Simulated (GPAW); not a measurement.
# Work function of Ta2NOS MXene monolayer at several levels

How far do functional and basis move the work function of Ta2NOS MXene monolayer?

Calculated with GPAW 26.7.0; GPAW, PAW setups; layer in a repeated cell with vacuum, relaxation of atoms and in-plane cell, in the first sound run; inputs show where later runs differ.

## (1) The starting structure

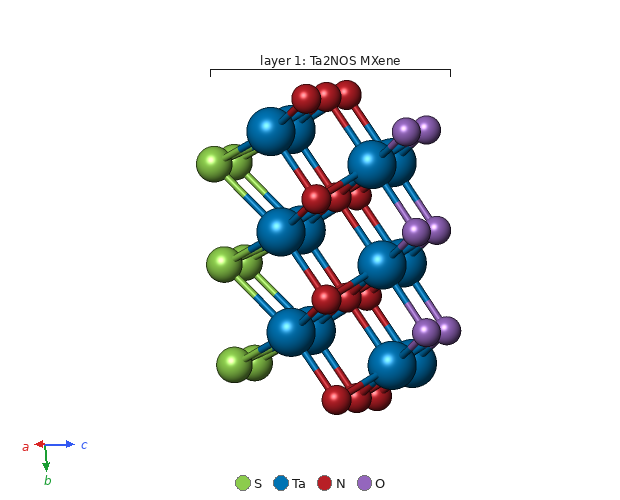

The cell as given, from the side, with the c axis across the page (sulfur green, tantalum blue, nitrogen red, oxygen purple). 2×3×1 cells are drawn. Some periodic images of atoms are drawn too.

The cell holds 5 atoms: 1 S, 2 Ta, 1 N and 1 O. Cell: a = 3.155 Å, b = 3.155 Å, c = 23.533 Å, α = 90.0°, β = 90.0°, γ = 120.0°. Vacuum lies along c.

Structure file:

```cif
data_structure
_symmetry_space_group_name_H-M 'P 1'
_symmetry_Int_Tables_number 1
_cell_length_a 3.1546
_cell_length_b 3.1546
_cell_length_c 23.5329
_cell_angle_alpha 90.000
_cell_angle_beta 90.000
_cell_angle_gamma 120.000
_cell_volume 202.81
loop_
_atom_site_label
_atom_site_type_symbol
_atom_site_fract_x
_atom_site_fract_y
_atom_site_fract_z
_atom_site_occupancy
S1 S 0.33333 0.66667 0.38244 1
Ta2 Ta 0.66667 0.33333 0.46009 1
N3 N 0.00000 0.00000 0.51299 1
Ta4 Ta 0.33333 0.66667 0.56588 1
O5 O 0.66667 0.33333 0.61756 1
```

## (2) Relaxation

The atoms are relaxed first, since the surface dipole, and with it the work function, follows the positions of the outer layers.

File run.py:

```python
import json
import numpy as np
from ase import Atoms
from ase.filters import FrechetCellFilter
from ase.optimize import BFGS
from gpaw import GPAW, PW

slab = Atoms(
    ['S', 'Ta', 'N', 'Ta', 'O'],
    positions=[
        [-0.00000, 1.82130, 9.00000],
        [1.57729, 0.91065, 10.82737],
        [0.00000, 0.00000, 12.07208],
        [-0.00000, 1.82130, 13.31679],
        [1.57729, 0.91065, 14.53293]],
    cell=[[3.15458, 0.0, 0.0], [-1.57729, 2.73195, 0.0], [0.0, 0.0, 23.5329]],
    pbc=[True, True, True])

slab.calc = GPAW(mode=PW(600), xc='PBE', kpts={'size': (12, 12, 1), 'gamma': True},
                 occupations={'name': 'fermi-dirac', 'width': 0.05}, nbands='160%',
                 convergence={'density': 1e-05}, maxiter=200,
                 symmetry={'tolerance': 1e-3}, txt='slab.txt')
result = {}
# The in-plane cell is free; stress needs a cell that repeats along all three vectors
path = []
opt = BFGS(FrechetCellFilter(slab, mask=[1, 1, 0, 0, 0, 1]), maxstep=0.2)
opt.attach(lambda: path.append((slab.get_potential_energy(), slab.positions.tolist(), slab.get_forces().tolist())))
result['relaxed'] = bool(opt.run(fmax=0.02, steps=45))
result['path'] = path
result['cell'] = slab.cell.tolist()
print('in-plane lattice', slab.cell.cellpar().round(4)[[0, 1, 5]])
energy = slab.get_potential_energy()
fermi = slab.calc.get_fermi_level()
v = slab.calc.get_electrostatic_potential().mean((0, 1)) - fermi
n = slab.calc.get_pseudo_density().mean((0, 1))
L = slab.cell[2, 2]
z = np.arange(len(v)) * L / len(v)
low, high = slab.positions[:, 2].min(), slab.positions[:, 2].max()
below, above = np.interp([low - 6.8, high + 6.8], z, v)
slopes = [np.interp(x, z, np.gradient(v, z)) for x in (low - 6.8, high + 6.8)]
eps = np.array([[slab.calc.get_eigenvalues(k, s) for k in range(len(slab.calc.get_ibz_k_points()))]
                for s in range(slab.calc.get_number_of_spins())]) - fermi
top, bottom = eps[eps < 0].max(), eps[eps > 0].min()
dipole = slab.get_dipole_moment()[2]
print(f'energy {energy:.4f} eV, Fermi level {fermi:.4f} eV, dipole {dipole:.5f} e A')
print(f'potential 6.8 A off the faces, from the Fermi level: lower {below:.4f} eV, upper {above:.4f} eV')
print(f'slope of the potential there: lower {slopes[0]:.5f}, upper {slopes[1]:.5f} eV/A')
print(f'nearest levels on the mesh: {top:.4f} and {bottom:.4f} eV')
print('magnetic moment', round(slab.get_magnetic_moment(), 3))
result.update(energy=energy, fermi=fermi, dipole=dipole, below=below, above=above, slopes=slopes, edges=[top, bottom],
              z=z.tolist(), v=v.tolist(), n=n.tolist(), positions=slab.positions.tolist(),
              forces=slab.get_forces(apply_constraint=False).tolist(), moments=slab.get_magnetic_moments().tolist())
json.dump(result, open('result.json', 'w'))
```

Launch:

```sh
OMP_NUM_THREADS=1 OPENBLAS_NUM_THREADS=1 python run.py
```

The program printed:

```text
Step          Energy          fmax
BFGS:    0      -43.709128        2.343981
BFGS:    1      -43.874289        1.744958
BFGS:    2      -44.047496        1.313298
BFGS:    3      -44.088300        1.068675
BFGS:    4      -44.158395        0.897078
BFGS:    5      -44.179145        0.405007
BFGS:    6      -44.198389        0.338344
BFGS:    7      -44.244881        0.370580
BFGS:    8      -44.256144        0.237876
BFGS:    9      -44.262530        0.071831
BFGS:   10      -44.263122        0.043866
BFGS:   11      -44.263386        0.027114
BFGS:   12      -44.263730        0.017723
in-plane lattice [  3.1887   3.1888 120.    ]
energy -44.2584 eV, Fermi level 0.0912 eV, dipole -0.00008 e A
potential 6.8 A off the faces, from the Fermi level: lower 5.0397 eV, upper 5.0393 eV
slope of the potential there: lower -0.00033, upper 0.00024 eV/A
nearest levels on the mesh: -0.0289 and 0.0540 eV
magnetic moment 0.0
```

Run time: 22 min. Hardware: 1 thread of Arm Neoverse V1, shared host; peak memory 0.68 GiB.

This step gave:

```
dipole along the normal                    : -7.66e-5 e·Å
levels nearest the Fermi level on the mesh : -0.02885, 0.05402 eV from the Fermi level
```

The electrostatic potential energy of an electron (without an applied field's), less the Fermi level, planar mean oscillates, so the rows of the table below give means over windows of 1 Å about each position, cut where the curve ends. Its maxima inside the range that stand out by 2 % of the span (Å: eV): 9.9: -6.25, 11.7: -9.29, 12.5: -11.9, 14.0: -11.9. Its minima: 9.2: -19.1, 10.9: -23.9, 12.1: -15.2, 13.2: -24.6, 14.2: -12.7.

The electrostatic potential energy of an electron (without an applied field's), less the Fermi level, planar mean by z; means over each step:

| z (Å) | electrostatic potential energy of an electron (without an applied field's), less the Fermi level, planar mean (eV) |
| --- | --- |
| 0 | 5.04 |
| 1 | 5.04 |
| 2 | 5.04 |
| 3 | 5.04 |
| 4 | 5.04 |
| 5 | 5.04 |
| 6 | 5.04 |
| 7 | 4.98 |
| 8 | 3.55 |
| 9 | -11.3 |
| 10 | -9.67 |
| 11 | -19.5 |
| 12 | -12.1 |
| 13 | -19.6 |
| 14 | -13.2 |
| 15 | 1.71 |
| 16 | 4.95 |
| 17 | 5.03 |
| 18 | 5.04 |
| 19 | 5.04 |
| 20 | 5.04 |
| 21 | 5.04 |
| 22 | 5.04 |
| 23 | 5.04 |

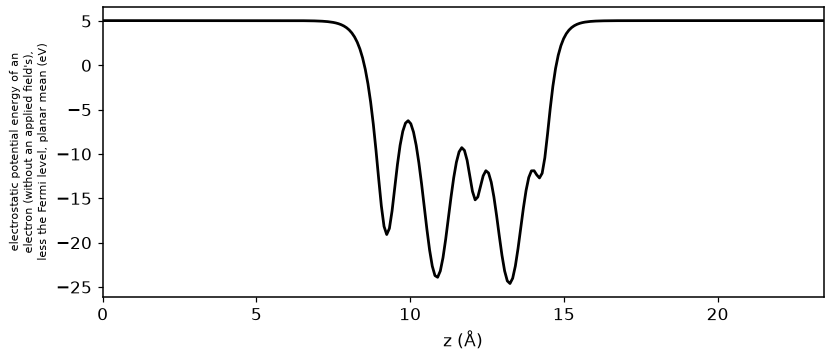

Electrostatic potential energy of an electron (without an applied field's), less the Fermi level, planar mean against z.

The pseudo valence density, planar mean oscillates, so the rows of the table below give means over windows of 2 Å about each position, cut where the curve ends. Its maxima inside the range that stand out by 2 % of the span (Å: e/Å³): 9.6: 0.508, 10.8: 1.31, 12.2: 0.767, 13.2: 1.35, 14.3: 0.896. Its minima: 9.9: 0.467, 11.5: 0.614, 12.6: 0.711, 13.8: 0.782.

Pseudo valence density, planar mean against z; means over each step:

| z (Å) | pseudo valence density, planar mean (e/Å³) |
| --- | --- |
| 4 | 0 |
| 6 | 3.8e-4 |
| 8 | 0.128 |
| 10 | 0.666 |
| 12 | 0.791 |
| 14 | 0.835 |
| 16 | 0.0212 |
| 18 | 1.9e-5 |

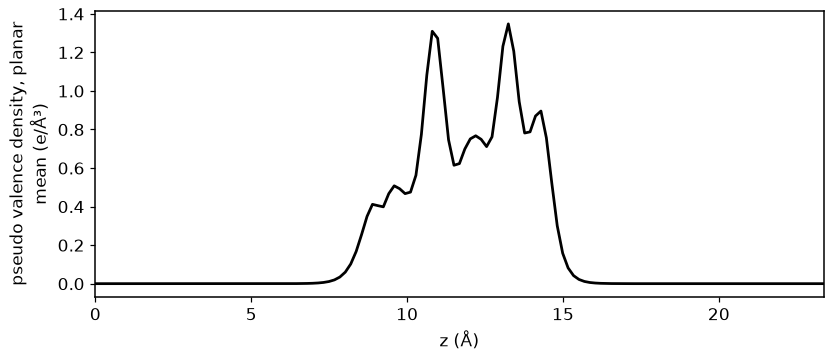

Pseudo valence density, planar mean against z.

The relaxation lowered the energy of the cell by 0.556 eV (energies extrapolated to zero smearing; the optimiser's log prints free energies). The largest force left on a free atom is 0.018 eV/Å.

## (3) Plane waves, PBE

With the geometry fixed, the planar mean of the potential gives the vacuum level on each side.

This step: GPAW, PAW setups; slab in vacuum (GPAW 26.7.0).

The cell differs from the one that the last finished run ended in (c 23.533 → 23.057 Å).

Edit run.py of step 2 so:

```diff
@@ -3,4 +3,2 @@
 from ase import Atoms
-from ase.filters import FrechetCellFilter
-from ase.optimize import BFGS
 from gpaw import GPAW, PW
@@ -10,23 +8,16 @@
     positions=[
-        [-0.00000, 1.82130, 9.00000],
-        [1.57729, 0.91065, 10.82737],
-        [0.00000, 0.00000, 12.07208],
-        [-0.00000, 1.82130, 13.31679],
-        [1.57729, 0.91065, 14.53293]],
-    cell=[[3.15458, 0.0, 0.0], [-1.57729, 2.73195, 0.0], [0.0, 0.0, 23.5329]],
-    pbc=[True, True, True])
+        [-0.00000, 1.84103, 9.00000],
+        [1.59437, 0.92051, 10.63163],
+        [0.00000, 0.00000, 11.88325],
+        [-0.00000, 1.84103, 13.00102],
+        [1.59437, 0.92051, 14.05696]],
+    cell=[[3.18875, 0.0, 0.0], [-1.59437, 2.76154, 0.0], [0.0, 0.0, 23.057]],
+    pbc=[True, True, False])
 
-slab.calc = GPAW(mode=PW(600), xc='PBE', kpts={'size': (12, 12, 1), 'gamma': True},
+slab.calc = GPAW(mode=PW(500), xc='PBE', kpts={'size': (12, 12, 1), 'gamma': True},
                  occupations={'name': 'fermi-dirac', 'width': 0.05}, nbands='160%',
                  convergence={'density': 1e-05}, maxiter=200,
+                 poissonsolver={'dipolelayer': 'xy'},
                  symmetry={'tolerance': 1e-3}, txt='slab.txt')
 result = {}
-# The in-plane cell is free; stress needs a cell that repeats along all three vectors
-path = []
-opt = BFGS(FrechetCellFilter(slab, mask=[1, 1, 0, 0, 0, 1]), maxstep=0.2)
-opt.attach(lambda: path.append((slab.get_potential_energy(), slab.positions.tolist(), slab.get_forces().tolist())))
-result['relaxed'] = bool(opt.run(fmax=0.02, steps=45))
-result['path'] = path
-result['cell'] = slab.cell.tolist()
-print('in-plane lattice', slab.cell.cellpar().round(4)[[0, 1, 5]])
 energy = slab.get_potential_energy()
```

The program printed:

```text
energy -43.4812 eV, Fermi level 0.2011 eV, dipole 0.00004 e A
potential 6.8 A off the faces, from the Fermi level: lower 5.0423 eV, upper 5.0349 eV
slope of the potential there: lower -0.00064, upper 0.00026 eV/A
nearest levels on the mesh: -0.0294 and 0.0556 eV
magnetic moment 0.0
```

Run time: 1.8 min. Hardware: 1 thread; peak memory 0.28 GiB.

This step gave:

| Item | Value |
| --- | --- |
| dipole along the normal | 3.71e-5 e·Å |
| levels nearest the Fermi level on the mesh | -0.02941, 0.05556 eV from the Fermi level |
| upper work function | 5.035 eV |
| lower work function | 5.042 eV |

The electrostatic potential energy of an electron (without an applied field's), less the Fermi level, planar mean oscillates, so the rows of the table below give means over windows of 2 Å about each position, cut where the curve ends. Its maxima inside the range that stand out by 2 % of the span (Å: eV): 9.7: -6.25, 11.4: -9.33, 12.2: -12.0, 13.7: -11.8. Its minima: 9.0: -19.0, 10.7: -23.9, 11.9: -15.2, 13.0: -24.6, 13.9: -12.6.

The electrostatic potential energy of an electron (without an applied field's), less the Fermi level, planar mean by z; means over each step:

| z (Å) | electrostatic potential energy of an electron (without an applied field's), less the Fermi level, planar mean (eV) |
| --- | --- |
| 0 | 5.04 |
| 2 | 5.04 |
| 4 | 5.04 |
| 6 | 5.02 |
| 8 | -0.990 |
| 10 | -15.0 |
| 12 | -14.7 |
| 14 | -9.43 |
| 16 | 4.91 |
| 18 | 5.03 |
| 20 | 5.03 |
| 22 | 5.04 |

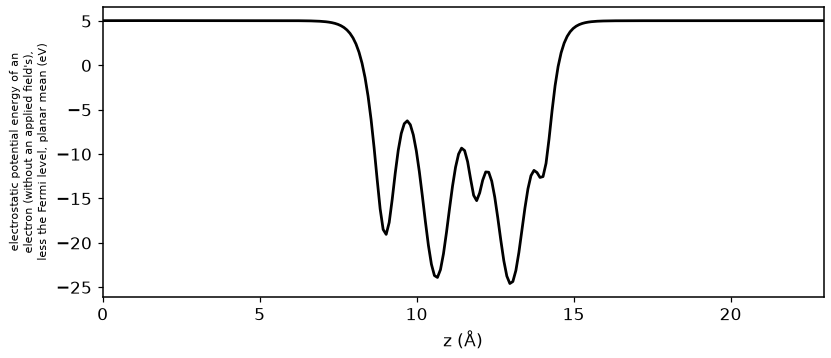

Electrostatic potential energy of an electron (without an applied field's), less the Fermi level, planar mean, plotted against z.

The pseudo valence density, planar mean oscillates, so the rows of the table below give means over windows of 2 Å about each position, cut where the curve ends. Its maxima inside the range that stand out by 2 % of the span (Å: e/Å³): 9.4: 0.506, 10.6: 1.31, 11.9: 0.762, 13.1: 1.33, 14.0: 0.900. Its minima: 9.8: 0.465, 11.3: 0.604, 12.3: 0.715, 13.6: 0.771.

Pseudo valence density, planar mean against z; means over each step:

| z (Å) | pseudo valence density, planar mean (e/Å³) |
| --- | --- |
| 4 | 2.2e-6 |
| 6 | 8.2e-4 |
| 8 | 0.175 |
| 10 | 0.743 |
| 12 | 0.811 |
| 14 | 0.702 |
| 16 | 0.00885 |
| 18 | 9.8e-6 |

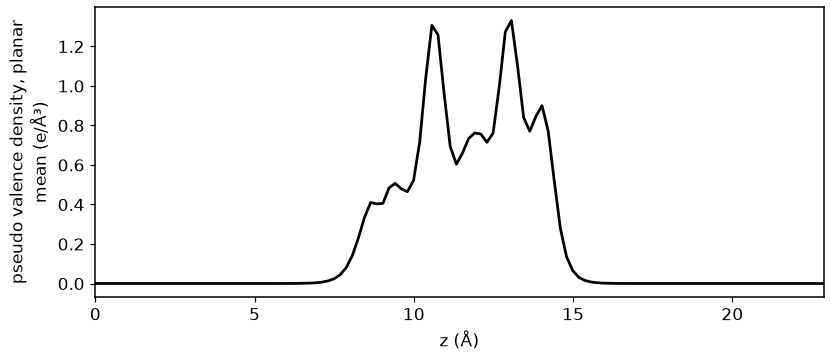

Pseudo valence density, planar mean, plotted against z.

The potential is flat to 6.4e-4 eV/Å where it is read, so the vacuum is wide enough.

## (4) Self-consistent run: xc = "LDA"

The same geometry under LDA, to see how far the functional moves the levels against the vacuum.

Edit run.py of step 3 so:

```diff
@@ -16,3 +16,3 @@
 
-slab.calc = GPAW(mode=PW(500), xc='PBE', kpts={'size': (12, 12, 1), 'gamma': True},
+slab.calc = GPAW(mode=PW(500), xc='LDA', kpts={'size': (12, 12, 1), 'gamma': True},
                  occupations={'name': 'fermi-dirac', 'width': 0.05}, nbands='160%',
```

The program printed:

```text
energy -48.3244 eV, Fermi level -0.1476 eV, dipole -0.00743 e A
potential 6.8 A off the faces, from the Fermi level: lower 5.3067 eV, upper 5.4528 eV
slope of the potential there: lower -0.00064, upper 0.00027 eV/A
nearest levels on the mesh: -0.0317 and 0.0619 eV
magnetic moment 0.0
```

The job ended after 1.9 min (1 thread; peak memory 0.28 GiB).

This step gave:

```
dipole along the normal                    : -0.007434 e·Å
levels nearest the Fermi level on the mesh : -0.03167, 0.06194 eV from the Fermi level
upper work function                        : 5.453 eV
lower work function                        : 5.307 eV
```

The electrostatic potential energy of an electron (without an applied field's), less the Fermi level, planar mean oscillates, so the rows of the table below give means over windows of 1 Å about each position, cut where the curve ends. Its maxima inside the range that stand out by 2 % of the span (Å: eV): 9.7: -5.93, 11.4: -8.95, 12.2: -11.6, 13.7: -11.4. Its minima: 9.0: -18.8, 10.7: -23.5, 11.9: -14.9, 13.0: -24.1, 13.9: -12.2.

Electrostatic potential energy of an electron (without an applied field's), less the Fermi level, planar mean against z; means over each step:

| z (Å) | electrostatic potential energy of an electron (without an applied field's), less the Fermi level, planar mean (eV) |
| --- | --- |
| 0 | 5.33 |
| 1 | 5.31 |
| 2 | 5.31 |
| 3 | 5.31 |
| 4 | 5.31 |
| 5 | 5.30 |
| 6 | 5.30 |
| 7 | 5.17 |
| 8 | 2.17 |
| 9 | -13.1 |
| 10 | -11.6 |
| 11 | -16.7 |
| 12 | -12.6 |
| 13 | -20.3 |
| 14 | -9.42 |
| 15 | 4.03 |
| 16 | 5.41 |
| 17 | 5.45 |
| 18 | 5.45 |
| 19 | 5.45 |
| 20 | 5.45 |
| 21 | 5.45 |
| 22 | 5.45 |

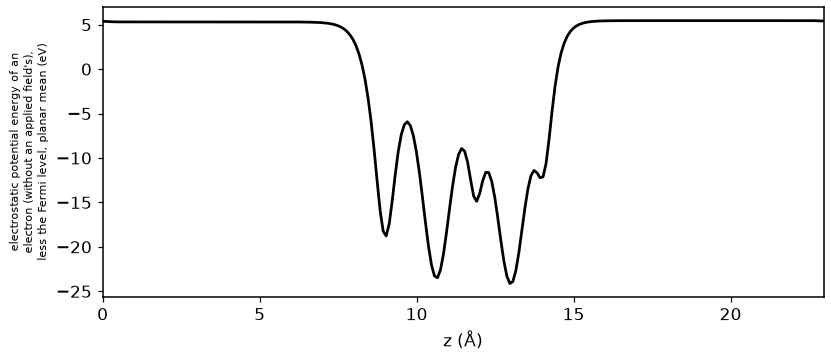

Electrostatic potential energy of an electron (without an applied field's), less the Fermi level, planar mean, plotted against z.

The pseudo valence density, planar mean oscillates, so the rows of the table below give means over windows of 2.5 Å about each position, cut where the curve ends. Its maxima inside the range that stand out by 2 % of the span (Å: e/Å³): 9.4: 0.505, 10.6: 1.31, 11.9: 0.761, 13.1: 1.33, 14.0: 0.899. Its minima: 9.8: 0.465, 11.3: 0.604, 12.3: 0.714, 13.6: 0.771.

Pseudo valence density, planar mean against z; means over each step:

| z (Å) | pseudo valence density, planar mean (e/Å³) |
| --- | --- |
| 5.0 | 6.1e-5 |
| 7.5 | 0.100 |
| 10.0 | 0.710 |
| 12.5 | 0.873 |
| 15.0 | 0.270 |
| 17.5 | 8.1e-5 |

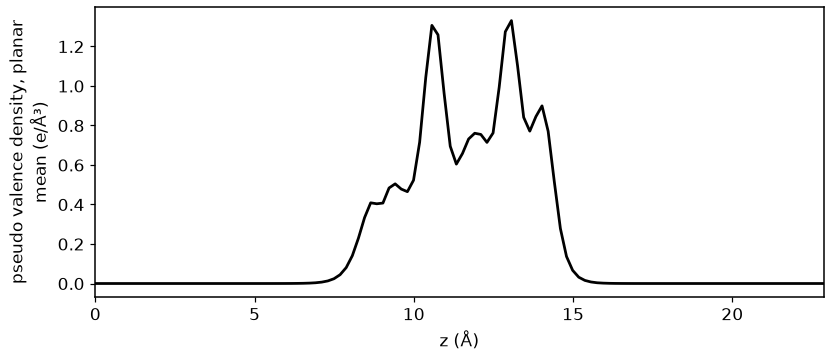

Pseudo valence density, planar mean, plotted against z.

Force by atom:

| atom | x (eV/Å) | y (eV/Å) | z (eV/Å) | size |
| --- | --- | --- | --- | --- |
| S1 | 0.000 | 0.000 | 0.654 | 0.654 |
| Ta2 | 0.000 | 0.000 | 0.284 | 0.284 |
| N3 | 0.000 | 0.000 | 0.031 | 0.031 |
| Ta4 | 0.000 | 0.000 | -0.096 | 0.096 |
| O5 | 0.000 | 0.000 | -0.890 | 0.890 |

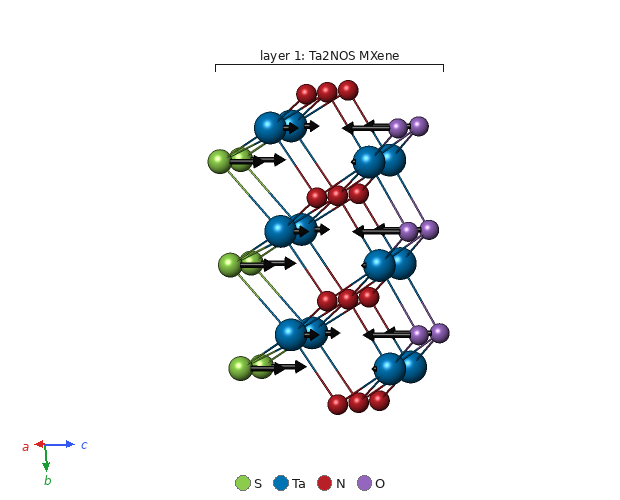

Force as arrows, the longest 0.890 eV/Å. 2×3×1 cells are drawn. Some periodic images of atoms are drawn too.

The upper face's work function is 5.453 eV, against 5.035 eV in the first plane-wave PBE run at this geometry.

## (5) Self-consistent run: xc = "RPBE"

The same geometry under RPBE, to see how far the functional moves the levels against the vacuum.

Edit run.py of step 4 so:

```diff
@@ -16,3 +16,3 @@
 
-slab.calc = GPAW(mode=PW(500), xc='LDA', kpts={'size': (12, 12, 1), 'gamma': True},
+slab.calc = GPAW(mode=PW(500), xc='RPBE', kpts={'size': (12, 12, 1), 'gamma': True},
                  occupations={'name': 'fermi-dirac', 'width': 0.05}, nbands='160%',
```

The program printed:

```text
energy -41.2597 eV, Fermi level 0.3266 eV, dipole 0.00285 e A
potential 6.8 A off the faces, from the Fermi level: lower 4.9418 eV, upper 4.8767 eV
slope of the potential there: lower -0.00063, upper 0.00026 eV/A
nearest levels on the mesh: -0.0287 and 0.0541 eV
magnetic moment 0.0
```

Wall time 1.8 min (1 thread); peak memory 0.28 GiB.

Numbers from this step:

```
dipole along the normal                    : 0.002849 e·Å
levels nearest the Fermi level on the mesh : -0.02871, 0.05414 eV from the Fermi level
upper work function                        : 4.877 eV
lower work function                        : 4.942 eV
```

The upper face's work function is 4.877 eV, against 5.035 eV in the first plane-wave PBE run at this geometry.

(Continued in part 2 of 2.)

[Logs are printed without paths, hosts, clocks, repeated set-up lines and the standing remarks that a program may print on its own settings, such as how far it seeks lower states.]

[Hosts, paths, dates, database ids (printed as entryN), source tags and the programs' standing remarks are cut or masked in the printed files.]
